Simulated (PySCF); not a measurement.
**C$_{2}$H$_{7}$BO: NMR shielding calculation**

C$_{2}$H$_{7}$BO, computed with GIAO PBE0/def2-TZVPP NMR shielding, non-relativistic, gas phase (PySCF 2.14.0).

The geometry comes from this level: GFN2-xTB. It belongs to a series of runs on one base structure; here: PBE0/def2-TZVPP; guess atom; level_shift 0.1. Figures and captions count atoms from 1; the log counts them from 0 in places.

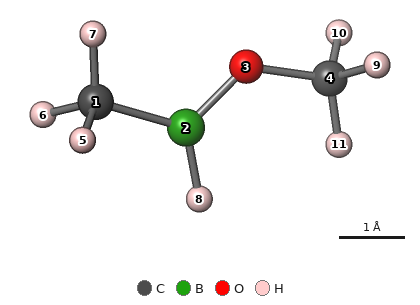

The structure as given in the input (ball-and-stick view, seen at a tilt; atoms are numbered from 1 in the order of the input). Bond lengths as drawn: B–C 1.58 Å, B–H 1.19 Å, B–O 1.33 Å, C–H 1.09 Å and C–O 1.40 Å.

## Input file
```
{"job": {"kind": "nmr", "xc": "PBE0", "basis": "def2-TZVPP", "pop": false, "scf": {"guess": "atom", "level_shift": 0.1}}, "charge": 0, "multiplicity": 1}
C     -1.905186    -0.058994    -0.045484
B     -0.347122    -0.168916    -0.312355
O      0.473651     0.216842     0.658533
C      1.874523     0.181752     0.589181
H     -2.376122    -1.037802    -0.105447
H     -2.388611     0.560233    -0.797872
H     -2.129395     0.360720     0.930293
H      0.070593    -0.584623    -1.341827
H      2.250040    -0.477173     1.376070
H      2.258782     1.190291     0.760022
H      2.224272    -0.179659    -0.382286
```

The first line tells a small driver script what to run in PySCF; the rest is the geometry in Å.

Machine: 1 CPU thread, shared host.

Run as:
```bash
OMP_NUM_THREADS=1 python <driver script> task.json out
```

## The program's output
```
final grid: 82440 points
cycle   1  E = -180.1741739931  dE =  7.437e-01  |g| = 1.004e+00  |ddm| = 2.328e+00
cycle   2  E = -180.1506217750  dE =  2.355e-02  |g| = 1.100e+00  |ddm| = 1.383e+00
cycle   3  E = -180.3809770152  dE = -2.304e-01  |g| = 1.750e-01  |ddm| = 6.625e-01
cycle   4  E = -180.3881874092  dE = -7.210e-03  |g| = 2.202e-02  |ddm| = 1.492e-01
cycle   5  E = -180.3882855097  dE = -9.810e-05  |g| = 6.161e-03  |ddm| = 3.041e-02
cycle   6  E = -180.3882951579  dE = -9.648e-06  |g| = 1.234e-03  |ddm| = 6.170e-03
cycle   7  E = -180.3882955408  dE = -3.830e-07  |g| = 2.639e-04  |ddm| = 1.818e-03
cycle   8  E = -180.3882955591  dE = -1.825e-08  |g| = 8.688e-05  |ddm| = 5.352e-04
cycle   9  E = -180.3882955608  dE = -1.719e-09  |g| = 2.618e-05  |ddm| = 1.289e-04
cycle  10  E = -180.3882955610  dE = -1.815e-10  |g| = 3.771e-06  |ddm| = 4.182e-05
level shift removed, Fock matrix diagonalised once more
converged SCF energy = -180.3882955610

GIAO shielding tensors (ppm)
atom      isotropic    diamagn.    paramagn.     s11        s22        s33       span
  0 C      181.926     249.378     -67.453    163.804    183.417    198.556     34.752
  1 B       54.849     197.536    -142.686     14.758     55.372     94.418     79.660
  2 O      150.228     383.651    -233.423    -49.440    154.115    346.008    395.449
  3 C      126.929     244.913    -117.984     91.580    103.143    186.065     94.484
  4 H       31.439      29.625       1.814     28.387     28.969     36.962      8.574
  5 H       31.399      29.687       1.712     28.353     28.926     36.919      8.566
  6 H       31.395      30.660       0.735     27.867     30.007     36.310      8.442
  7 H       26.117      32.022      -5.905     24.644     25.723     27.984      3.340
  8 H       27.522      28.730      -1.209     24.258     25.665     32.641      8.383
  9 H       27.513      28.764      -1.251     24.232     25.695     32.612      8.380
 10 H       27.593      29.129      -1.536     25.263     26.005     31.510      6.246
```

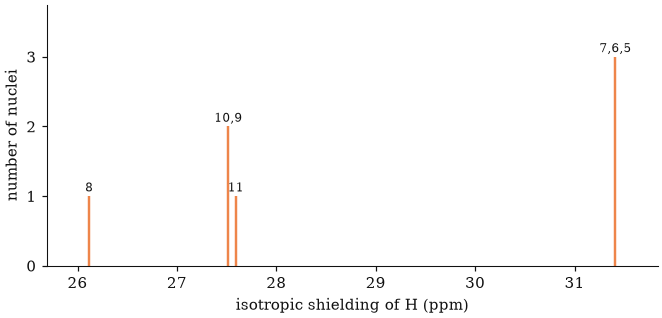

Isotropic shieldings of the hydrogen nuclei in this fixed geometry, labelled by atom number; shielding grows to the right, so chemical shift grows to the left. The least shielded is H8 (26.1 ppm), the most shielded H5 (31.4 ppm).

## Results in brief

| quantity | value |
| --- | --- |
| outcome | converged |
| total energy | −180.388296 hartree |
| HOMO | −8.26 eV |
| LUMO | 0.28 eV |
| dipole moment | 1.22 D |
| isotropic shielding, C | 126.9 to 181.9 ppm |
| isotropic shielding, B | 54.8 ppm |
| isotropic shielding, O | 150.2 ppm |
| isotropic shielding, H | 26.1 to 31.4 ppm |
| wall time | 15 s |
| peak memory | 0.82 GiB |

Settings chosen away from the usual ones: PBE0/def2-TZVPP; guess atom; level_shift 0.1.

Hardware: one thread of Arm Neoverse V1. The machine was shared with other jobs.
